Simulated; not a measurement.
# CdS (Greenockite, P6_3mc): phonons against volume, part 2 of 4

Which modes of CdS (Greenockite) drive its thermal expansion?

DFT LDA, scalar-relativistic, plane waves, PAW.

So far. Step 2 (Probe on a coarse mesh): The start is under -3.1 GPa at this level and looks like an insulator or semiconductor on this mesh. Step 4 (Relaxing to small residual forces and stress): The residual pressure is 0.0021 GPa, small enough for phonons.

The database entry behind the starting cell differs from later determinations by our own check (about 0.35 % long), so it need not match the best structure at ambient conditions.

## Step 5: Lattice dynamics at this volume, V/V0 1

The same q-mesh and k-mesh are kept at every volume, so that much of their error can cancel in the differences.

The input, input.yaml:

```yaml
crystal:
  lattice:
    - [4.0735340838, 0.0, 0.0]
    - [-2.0367670419, 3.5277839997, 0.0]
    - [0.0, 0.0, 6.6382534521]
  atoms:
    - { symbol: Cd, position: [0.3333333333, 0.6666666667, -0.0005357035] }
    - { symbol: Cd, position: [0.6666666667, 0.3333333333, 0.4994642965] }
    - { symbol: S, position: [0.3333333333, 0.6666666667, 0.3755357035] }
    - { symbol: S, position: [0.6666666667, 0.3333333333, 0.8755357035] }
kpoints:
  mp_grid: { grid: [9, 9, 4] }
hamiltonian:
  xc: lda
scf:
  occupations: { method: fixed }
output:
  eigenvalues: true
phonons:
  method: dfpt
  dielectric: true
  rigid_motions: translations
  qmesh: [3, 3, 2]
  temperatures: { t_max: 1000, t_step: 50 }
  qpath:
    path:
      - [[0.0, 0.0, 0.0], [0.5, 0.0, 0.0], [0.33333333, 0.33333333, 0.0], [0.0, 0.0, 0.0], [0.0, 0.0, 0.5], [0.5, 0.0, 0.5], [0.33333333, 0.33333333, 0.5], [0.0, 0.0, 0.5]]
      - [[0.5, 0.0, 0.5], [0.5, 0.0, 0.0]]
      - [[0.33333333, 0.33333333, 0.5], [0.33333333, 0.33333333, 0.0]]
    npoints: 10
```

Run with:

```sh
$ dft run input.yaml --threads 4 --pin off --max-ram 8192MiB --backend cpu --events-out ev --progress --plain --runs-dir out
```

Numbers of over 12 decimals in the logs are rounded to 6 here.

The log of the run:

```text
Warning: phonons: the dynamical matrix that this run interpolates holds no multipole term above the dipole-dipole one, and a site of this crystal is no centre of inversion, so its interpolated transverse optical and acoustic branches and sound speeds can stay off near Gamma, and the density of states and the thermodynamics with them. What a run solves at a wave vector of phonons.qpoints, Gamma apart, where the deck admits one, is free of this, and under fd what a larger phonons.supercell samples
[...]
Crystal: 4 atoms, lattice volume = 95.395 Å³
Basis set: ecut = 420 eV, 1811 PW (Γ), exchange–correlation on 60×60×96 points (8 copies of the dense FFT grid, shifted against one another)
Bands: 32, of which v1, the nominal top of the filled ones, is band 26 counted from 1 (25 counted from 0)
Symmetry: 12 space group operations
k-points: 95 of 324 (irreducible under 2 space group operations, time reversal used)
[...]
SCF iter   1: F=—  HF=-17977.314437 eV  |F-HF|=—  |Δ(HF+E_count)|=         —  Δρ=8.39e-3  dr2=6.34e-2  ethr=1.77e-3  ⟨swp⟩=5.0  Hψ=10323  notcnv=0  defer=377
[...]
SCF iter   9: F=-17977.294028 eV  HF=-17977.294028 eV  |F-HF|=1.82e-11  |Δ(HF+E_count)|=  1.56e-10  Δρ=2.24e-7  dr2=3.86e-11  ethr=1.00e-12  ⟨swp⟩=11.0  Hψ=17432  notcnv=0
SCF 1 converged in 9 iterations: F = -17977.294028 eV  dr2 = 3.86e-11
[...]
NSCF: frozen V_eff on 4 k-points
DFPT response loops at Γ: preconditioner auto → Resta (q_TF=auto, 2.466 Å⁻¹)  ε∞=7.6 (no band partly filled); β = 1.00, the filter's whole step (`scf.mixing.beta` (0.50) is not read by the response loops at its default; to damp them type it under 1.00, their step now; it binds the ground state too); Broyden in place of MSR1
── the response to a field inside a basis, on 12×12×6 k-points: an SCF that follows is theirs, and a resumed run solves both again ──
Bands: 27, of which v1, the nominal top of the filled ones, is band 26 counted from 1 (25 counted from 0)
k-points: 126
[...]
Eigensolver: Dense (126 Hₖ)
SCF iter   1: F=—  HF=-17977.278931 eV  |F-HF|=—  |Δ(HF+E_count)|=         —  Δρ=1.98e-4  dr2=6.18e-6  ethr=1.00e-1
[...]
SCF iter   4: F=-17977.278931 eV  HF=-17977.278931 eV  |F-HF|=1.23e-9  |Δ(HF+E_count)|=   8.07e-9  Δρ=2.85e-6  dr2=1.30e-8  ethr=2.11e-10
SCF 1 converged in 4 iterations: F = -17977.278931 eV  dr2 = 1.30e-8
[...]
WARN: field response: ε∞ stands inside a basis, on 12×12×6 points; the force constants stand on the 9×9×4 k-mesh, whose period is 8.91 times the interband length at k = (0.0000, 0.0000, 0.0000), direct gap 1.027 eV, under 14: take them and everything formed from them as unconverged, and compare with a denser kpoints.mp_grid
[...]
DFPT response loops at q = (0, 0, -0.5) (fractional): preconditioner auto → Resta (q_TF=auto, 2.466 Å⁻¹)  ε∞=7.6 (no band partly filled); β = 1.00, the filter's whole step (`scf.mixing.beta` (0.50) is not read by the response loops at its default; to damp them type it under 1.00, their step now; it binds the ground state too); Broyden in place of MSR1
[...]
SCF converged after 9 iterations
Free energy (F): -17977.294028 eV
[...]
Internal energy: -17977.294028 eV  (E = F + TS)
E sigma→0 (E₀):  -17977.294028 eV
Fermi energy:    7.201455 eV
[...]
--- Band table (eV; the first three rows and the last of 95) ---
  k-point 0: bands = [... 22 lower, 6.3679, 7.1398, 7.2015, 7.2015, 8.2280, 9.8105, 13.4705, 13.4705, ... 2 higher]
  k-point 1: bands = [... 22 lower, 6.4821, 6.4821, 7.0707, 7.0707, 9.1740, 9.8893, 13.2588, 13.5444, ... 2 higher]
  k-point 2: bands = [... 22 lower, 6.7681, 6.7681, 6.7681, 6.7681, 9.9069, 9.9069, 13.1845, 13.1845, ... 2 higher]
  k-point 94: bands = [... 22 lower, 5.2192, 5.2192, 5.8320, 5.8320, 11.2999, 11.2999, 12.7788, 12.7788, ... 2 higher]
--- Phonons (Γ-DFPT): 4 representative perturbations + reference, on 95 of 324 k-points (Σ response iterations 13) ---
  k mesh reduced under 2 symmetry operations, with k and −k counted as one. Each operation leaves every solved perturbation unchanged. A smaller set is not considered because the run solves the response to a homogeneous field
  ASR residual: 8.849e-5 → 0.000e0 eV/Å²; symmetrization residual: 8.450e-6 eV/Å²
  ASR residual per site (eV/Å²): 8.85e-5 8.85e-5 3.48e-5 3.48e-5
  Γ frequencies (cm⁻¹): 0.00 0.00 0.00 42.04 42.04 136.93 240.71 247.79 247.79 260.86 260.86 306.92
  ε∞ (high-frequency dielectric tensor):
        6.408869     0.000000    -0.000000
        0.000000     6.408869     0.000000
       -0.000000     0.000000     6.515590
  ε⁰ (static dielectric tensor: ions relaxed, cell fixed):
        9.276169     0.000000    -0.000000
        0.000000     9.276169     0.000000
       -0.000000     0.000000     9.852572
  ε⁰ − ε∞ (ionic part):
        2.867300     0.000000    -0.000000
        0.000000     2.867300     0.000000
       -0.000000     0.000000     3.336982
  softest optical mode at Γ: 42.04 cm⁻¹; the repairs (sum rule, projections) moved no ω² at Γ by more than (1.07 cm⁻¹)²
  Born effective charges Z* (e; rows j = field, columns β = displacement):
    site 0:
         2.06323    0.00000   -0.00000
         0.00000    2.06323    0.00000
        -0.00000    0.00000    2.16227
    site 1:
         2.06323    0.00000   -0.00000
         0.00000    2.06323    0.00000
        -0.00000    0.00000    2.16227
    site 2:
        -2.06323   -0.00000    0.00000
        -0.00000   -2.06323   -0.00000
         0.00000   -0.00000   -2.16227
    site 3:
        -2.06323    0.00000    0.00000
        -0.00000   -2.06323   -0.00000
         0.00000   -0.00000   -2.16227
  Z* charge neutrality: 7.091e-3 e pre-enforcement
  solved inside a basis spanned on kpoints, on 12×12×6 k-points transformed towards the longest dipole: ε∞ is read to err by 3.1e-2, Z* by 2.7e-2 e (field_mesh: kpoints solves on kpoints); Z* is corrected for what the basis lacks
  optical modes at Γ without the LO–TO term, one row a degenerate level:
      ω (cm⁻¹)  modes    IR ((D/Å)²/amu)
         42.04      2             0.0000
        136.93      1             0.0000
        240.71      1             8.6480
        247.79      2            15.7480
        260.86      2             0.0000
        306.92      1             0.0000
  optical modes at Γ + LO–TO along q̂ = [1.0000, 0.0000, 0.0000]:
      ω (cm⁻¹)  modes    IR ((D/Å)²/amu)
         42.04      2             0.0000
        136.93      1             0.0000
        240.71      1             8.6480
        247.79      1             7.8740
        260.86      2             0.0000
        298.11      1             7.8740
        306.92      1             0.0000
  optical modes at Γ + LO–TO along q̂ = [0.0000, 1.0000, 0.0000]:
      ω (cm⁻¹)  modes    IR ((D/Å)²/amu)
         42.04      2             0.0000
        136.93      1             0.0000
        240.71      1             8.6480
        247.79      1             7.8740
        260.86      2             0.0000
        298.11      1             7.8740
        306.92      1             0.0000
  optical modes at Γ + LO–TO along q̂ = [0.0000, 0.0000, 1.0000]:
      ω (cm⁻¹)  modes    IR ((D/Å)²/amu)
         42.04      2             0.0000
        136.93      1             0.0000
        247.79      2            15.7480
        260.86      2             0.0000
        296.00      1             8.6480
        306.92      1             0.0000
--- Phonons (arbitrary-q DFPT): 6 irreducible q on the 3×3×2 mesh ---
  q = [0.0000, 0.0000, 0.0000] (star 1, of the zone-centre solve; hermiticity 2.09e-6, symmetrization 1.43e-7): -0.00 0.00 0.00 42.04 42.04 136.93 240.71 247.79 247.79 260.86 260.86 306.92
  q = [0.0000, 0.0000, -0.5000] (star 1, 4 solved perturbations in 276 linear systems a pass and spin channel, the states on 95 of 324 k-point pairs; hermiticity 1.79e-6, symmetrization 5.52e-12): 34.79 34.79 34.79 34.79 100.99 100.99 254.09 254.09 254.09 254.09 300.97 300.97
  q = [0.0000, 0.3333, 0.0000] (star 6, 12 solved perturbations on 180 of 324 k-point pairs; hermiticity 1.94e-6, symmetrization 8.43e-7): 38.04 49.57 53.93 75.53 111.45 138.79 259.85 261.36 279.38 286.63 297.46 306.51
[...]
sum rule: each row above includes the acoustic sum rule's correction from the zone centre's row sums; it moved no ω² by more than (0.54 cm⁻¹)²
  mesh force constants: q→R imaginary residual 1.29e-16; ASR residual 8.849e-5 → 0.000e0 eV/Å²; symmetrization residual 7.105e-15 eV/Å²
  interpolated dispersion: 94 rows × 12 modes
  density of states and harmonic sums: on the 18×18×10 q-mesh, interpolated from the force constants of a 3×3×2 supercell (with the dipole–dipole term)
  largest difference from the sums on the solved wave vectors: F 4.35e-2 eV, S 5.78e-5 and C_V 1.43e-5 eV/K
  zero-point energy: 0.133864 eV/cell   skipped modes (ω ≤ 0): 3   left out of the sums: 7.72e-5 of the cell's modes: C_V's classical limit lies that fraction below 3 k_B per atom; for a crystal, a wire or a layer, F and S can be off by more, and a phonons.interpolated_qmesh denser along its periods is the remedy for the sampling
```

Wall time 5.6 min (4 threads of Intel Xeon Platinum 8375C at 2.90GHz (Ice Lake), shared host); peak memory 1.5 GiB.

Numbers from this step:

* lowest frequency on the path: 0 cm⁻¹
* zero-point energy: 0.1339 eV/cell
* point group: 6mm
* highest frequency: 309.2 cm⁻¹
* Debye temperature from the second moment: 388 K

LO-TO term included. Phonon branches along the path, in cm⁻¹:

| point | branch 1 | branch 2 | branch 3 | branch 4 | branch 9 | branch 10 | branch 11 | branch 12 |
| --- | --- | --- | --- | --- | --- | --- | --- | --- |
| Γ | 0 | 0 | 0 | 42 | 261 | 261 | 298 | 307 |
| M | 43 | 62 | 62 | 68 | 285 | 286 | 300 | 309 |
| K | 67 | 67 | 68 | 75 | 289 | 291 | 291 | 309 |
| Γ | 0 | 0 | 0 | 42 | 261 | 261 | 298 | 307 |
| A | 35 | 35 | 35 | 35 | 254 | 254 | 301 | 301 |
| L | 52 | 52 | 54 | 54 | 277 | 277 | 304 | 304 |
| H | 45 | 45 | 74 | 74 | 291 | 291 | 300 | 300 |
| A | 35 | 35 | 35 | 35 | 254 | 254 | 301 | 301 |
| jump to L | 52 | 52 | 54 | 54 | 277 | 277 | 304 | 304 |
| M | 43 | 62 | 62 | 68 | 285 | 286 | 300 | 309 |
| jump to H | 45 | 45 | 74 | 74 | 291 | 291 | 300 | 300 |
| K | 67 | 67 | 68 | 75 | 289 | 291 | 291 | 309 |

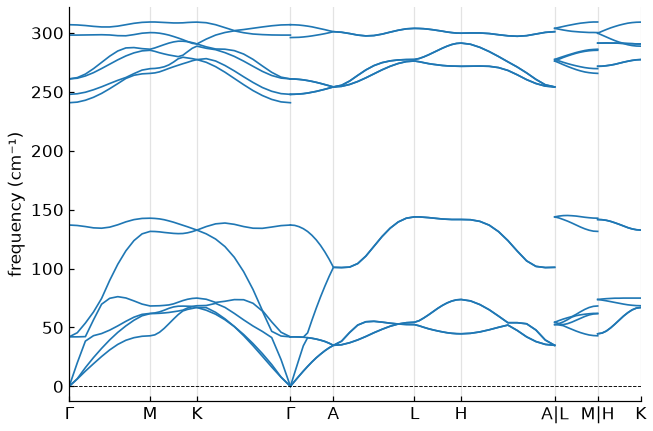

Phonon branches along the path.

The phonon density of states has structure finer than the step of the table below, so its rows give means over 25 cm⁻¹, whole bins alone (the curve runs from 2.5 to 308 cm⁻¹). Peaks (cm⁻¹: height): 47.5: 0.141, 137.5: 0.0895, 272.5: 0.168, 297.5: 0.190.

Tetrahedra on 18 18 10, mean over bins of 5 cm⁻¹. The phonon density of states by wavenumber; means over each step:

```
wavenumber (cm⁻¹)  phonon density of states (1/cm⁻¹/cell)
               25                                  0.0136
               50                                   0.106
               75                                  0.0453
              100                                 0.00896
              125                                  0.0413
              150                                  0.0247
              175                                       0
              200                                       0
              225                                       0
              250                                  0.0272
              275                                   0.121
```

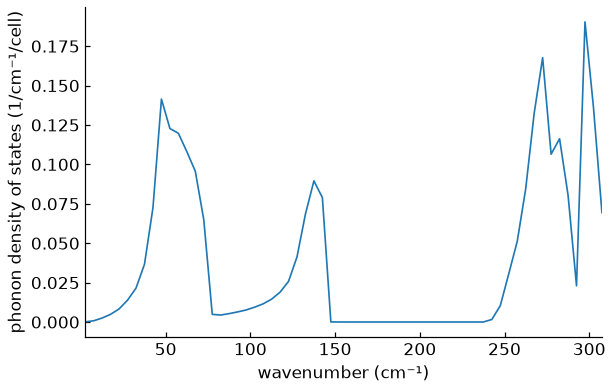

Phonon density of states against wavenumber.

Harmonic. Thermo, by row:

```
T (K)  F_vib (meV/atom)  S (J/mol-atom/K)  C_V (J/mol-atom/K)
    0             33.47                 0                   0
   50             32.24              6.39               8.622
  100             26.82             14.33               14.76
  150             17.58             21.16               18.81
  200              5.08             26.91               21.03
  250            -10.15             31.75               22.27
  300             -27.7             35.88               23.02
  350            -47.24             39.47                23.5
  400            -68.53             42.63               23.82
  450            -91.36             45.45               24.05
  500            -115.6             47.99               24.21
  550            -141.1              50.3               24.34
  600            -167.7             52.42               24.43
  650            -195.4             54.38                24.5
  700              -224              56.2               24.56
  750            -253.6              57.9               24.61
  800              -284             59.49               24.65
  850            -315.2             60.98               24.68
  900            -347.2              62.4               24.71
  950            -379.9             63.73               24.73
 1000            -413.2                65               24.75
```

The modes has structure finer than the step of the table below, so its rows give means over 25 cm⁻¹, whole bins alone (the curve runs from -10 to 328 cm⁻¹). Peaks (cm⁻¹: height): Cd 49.6: 0.112, 139.0: 0.0944, 270.9: 0.0225; S 47.5: 0.0202, 270.9: 0.137, 298.6: 0.164.

Phonopy on the run's constants, 17x17x9 mesh, Gaussian sigma 2.4 cm⁻¹. Modes against wavenumber; means over each step; values in 1/cm⁻¹/cell:

```csv
wavenumber (cm⁻¹),Cd,S
25,0.0111,0.00271
50,0.0896,0.0157
75,0.0401,0.00530
100,0.00792,0.00119
125,0.0383,0.00216
150,0.0249,4.0e-4
175,0,0
200,0,0
225,2.4e-6,1.0e-5
250,0.00515,0.0225
275,0.0150,0.105
300,0.00739,0.0844
```

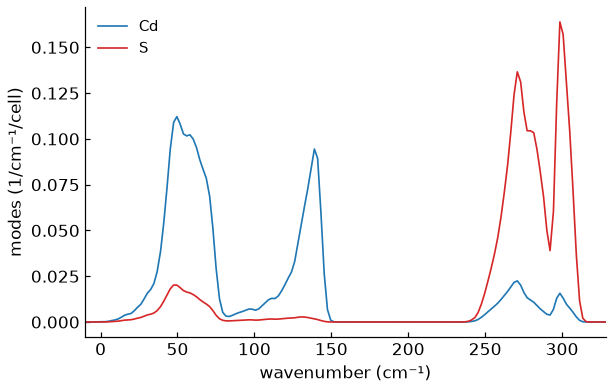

Modes, plotted against wavenumber.

Born charge (rows field, columns displacement) (e), principal values of the symmetric part by kind of site:

```
atom  atoms with these values    low  middle   high   mean
 Cd1                        2   2.06    2.06   2.16   2.10
  S3                        2  -2.16   -2.06  -2.06  -2.10
```

In full for Cd1:

```
2.06 0.00 0.00
0.00 2.06 0.00
0.00 0.00 2.16
```

ε∞:

```
6.41 0.00 0.00
0.00 6.41 0.00
0.00 0.00 6.52
```

No LO-TO term. The modes at Γ (shares of kinetic energy by element, %):

```csv
mode,frequency (cm⁻¹),symmetry,Cd %,S %
1,0.0,-,78,22
2,0.0,-,78,22
3,0.0,-,78,22
4,42.0,E2,83,17
5,42.0,E2,83,17
6,136.9,B1,97,3
7,240.7,A1,22,78
8,247.8,E1,22,78
9,247.8,E1,22,78
10,260.9,E2,17,83
11,260.9,E2,17,83
12,306.9,B1,3,97
```

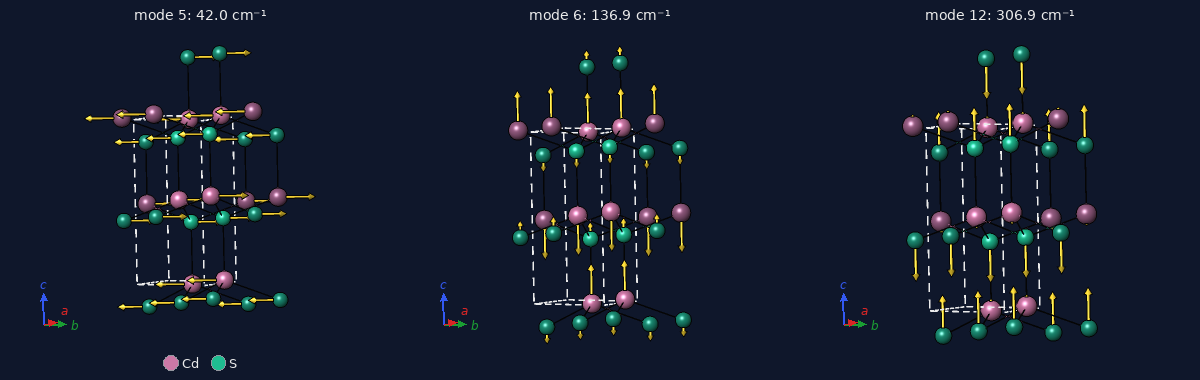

Displacement patterns of modes 5, 6 and 12 at Γ; arrows are exaggerated. 2×1×1 cells are drawn. Some periodic images of atoms are drawn too.

No mode is imaginary beyond numerical noise at the solved wavevectors.

## Step 6: A cell at another volume, V/V0 1.015

Each volume of the series is relaxed in shape and positions, since modes respond to internal strain as well.

The cell differs from the one that the last finished run ended in (a 4.074 → 4.094 Å, b 4.074 → 4.094 Å, c 6.638 → 6.671 Å).

The input, input.yaml:

```yaml
crystal:
  lattice:
    - [4.0938007561, 0.0, 0.0]
    - [-2.046900378, 3.5453354528, 0.0]
    - [0.0, 0.0, 6.6712801323]
  atoms:
    - { symbol: Cd, position: [0.3333333333, 0.6666666667, -0.0005357035] }
    - { symbol: Cd, position: [0.6666666667, 0.3333333333, 0.4994642965] }
    - { symbol: S, position: [0.3333333333, 0.6666666667, 0.3755357035] }
    - { symbol: S, position: [0.6666666667, 0.3333333333, 0.8755357035] }
kpoints:
  mp_grid: { grid: [9, 9, 4] }
hamiltonian:
  xc: lda
scf:
  occupations: { method: fixed }
output:
  forces: true
  stress: true
  eigenvalues: true
relax:
  adjacent_minimum: "off"
  f_tol: 0.001
  max_steps: 60
  cell: { stress_tol: 0.01, fix: [volume] }
```

The log of the run:

```text
[...]
Crystal: 4 atoms, lattice volume = 96.826 Å³
Basis set: ecut = 420 eV, 1871 PW (Γ)
Bands: 32, of which v1, the nominal top of the filled ones, is band 26 counted from 1 (25 counted from 0)
Symmetry: 12 space group operations
[...]
k-points: 36 of 324 (time reversal used)
[...]
--- Relaxed structure (2 steps of the walk, 2 accepted, 1 SCFs on fresh bases) ---
[...]
cell:  # Å, volume = 96.8263 Å³
    - [4.094056, -2.8869251548527595e-11, 0]
    - [-2.047028, 3.545557, 0]
    - [0, 0, 6.670448]
  atoms:
    - { symbol: Cd, position: [0.333333, 0.666667, -0.000567012] }
    - { symbol: Cd, position: [0.666667, 0.333333, 0.499433] }
    - { symbol: S, position: [0.333333, 0.666667, 0.375567] }
    - { symbol: S, position: [0.666667, 0.333333, 0.875567] }
[key lines of the parts left out:]
SCF converged after 6 iterations
Free energy (F): -17977.289625 eV
Fermi energy:    6.981414 eV
P = ⅓ Tr σ = -0.9733 GPa (-9.733 kbar)
```

Elapsed: 5.5 s, on 4 threads; peak memory 0.49 GiB.

Little changed from the start: no atom moved by 0.005 Å and no cell edge by 0.1 %.

## Step 7: Lattice dynamics at this volume, V/V0 1.015

The same q-mesh and k-mesh are kept at every volume, so that much of their error can cancel in the differences.

The input, input.yaml:

```yaml
crystal:
  lattice:
    - [4.094056025, 0.0, 0.0]
    - [-2.0470280125, 3.5455565222, 0.0]
    - [0.0, 0.0, 6.6704482349]
  atoms:
    - { symbol: Cd, position: [0.3333333333, 0.6666666667, -0.0005670118] }
    - { symbol: Cd, position: [0.6666666667, 0.3333333333, 0.4994329882] }
    - { symbol: S, position: [0.3333333333, 0.6666666667, 0.3755670118] }
    - { symbol: S, position: [0.6666666667, 0.3333333333, 0.8755670118] }
kpoints:
  mp_grid: { grid: [9, 9, 4] }
hamiltonian:
  xc: lda
scf:
  occupations: { method: fixed }
output:
  eigenvalues: true
phonons:
  method: dfpt
  dielectric: true
  rigid_motions: translations
  qmesh: [3, 3, 2]
  temperatures: { t_max: 1000, t_step: 50 }
  qpath:
    path:
      - [[0.0, 0.0, 0.0], [0.5, 0.0, 0.0], [0.33333333, 0.33333333, 0.0], [0.0, 0.0, 0.0], [0.0, 0.0, 0.5], [0.5, 0.0, 0.5], [0.33333333, 0.33333333, 0.5], [0.0, 0.0, 0.5]]
      - [[0.5, 0.0, 0.5], [0.5, 0.0, 0.0]]
      - [[0.33333333, 0.33333333, 0.5], [0.33333333, 0.33333333, 0.0]]
    npoints: 10
```

The log of the run:

```text
[...]
Crystal: 4 atoms, lattice volume = 96.826 Å³
Basis set: ecut = 420 eV, 1871 PW (Γ), exchange–correlation on 60×60×96 points (8 copies of the dense FFT grid, shifted against one another)
Bands: 32, of which v1, the nominal top of the filled ones, is band 26 counted from 1 (25 counted from 0)
Symmetry: 12 space group operations
[...]
ω (cm⁻¹)  modes    IR ((D/Å)²/amu)
[...]
optical modes at Γ + LO–TO along q̂ = [0.0000, 0.0000, 1.0000]:
      ω (cm⁻¹)  modes    IR ((D/Å)²/amu)
[...]
241.25      2            16.0476
        253.85      2             0.0000
        290.56      1             8.8053
        300.30      1             0.0000
--- Phonons (arbitrary-q DFPT): 6 irreducible q on the 3×3×2 mesh ---
[...]
interpolated dispersion: 94 rows × 12 modes
[...]
[key lines of the parts left out:]
SCF converged after 9 iterations
Free energy (F): -17977.289629 eV
Fermi energy:    6.981414 eV
```

Run time: 5.7 min. Hardware: 4 threads; peak memory 1.5 GiB.

LO-TO term included. Phonon branches along the path, in cm⁻¹:

```csv
point,branch 1,branch 2,branch 3,branch 4,branch 9,branch 10,branch 11,branch 12
Γ,0,0,0,44,254,254,293,300
M,45,62,64,69,278,280,294,302
K,68,68,69,76,282,284,284,302
Γ,0,0,0,44,254,254,293,300
A,36,36,36,36,247,247,295,295
L,54,54,56,56,270,270,297,297
H,47,47,74,74,285,285,292,292
A,36,36,36,36,247,247,295,295
jump to L,54,54,56,56,270,270,297,297
M,45,62,64,69,278,280,294,302
jump to H,47,47,74,74,285,285,292,292
K,68,68,69,76,282,284,284,302
```

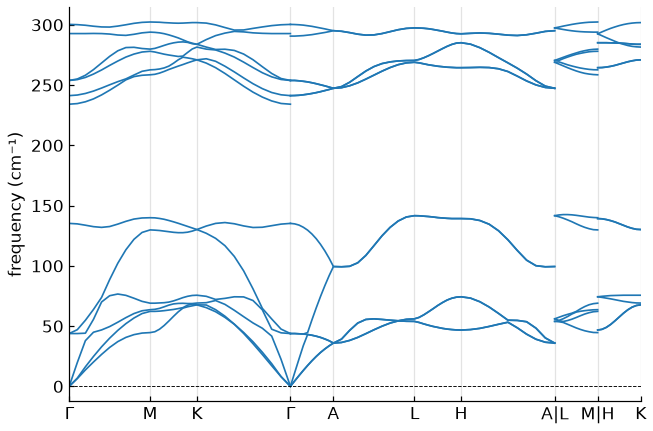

Phonon branches along the path.

No mode is imaginary beyond numerical noise at the solved wavevectors. The highest zone-centre mode (no LO–TO term) moved by -2.2 % for a volume change of +1.5 %.

[end of part 2 of 4]

[Logs are printed without paths, hosts, clocks, repeated set-up lines and the standing remarks that a program may print on its own settings, such as how far it seeks lower states.]

[Hosts, paths, dates, database ids (printed as entryN), source tags and the programs' standing remarks are cut or masked in the printed files.]

[A step with changed settings may run another functional than the one named; its input shows which.]

[Of the runs on displaced cells, only some may be shown.]
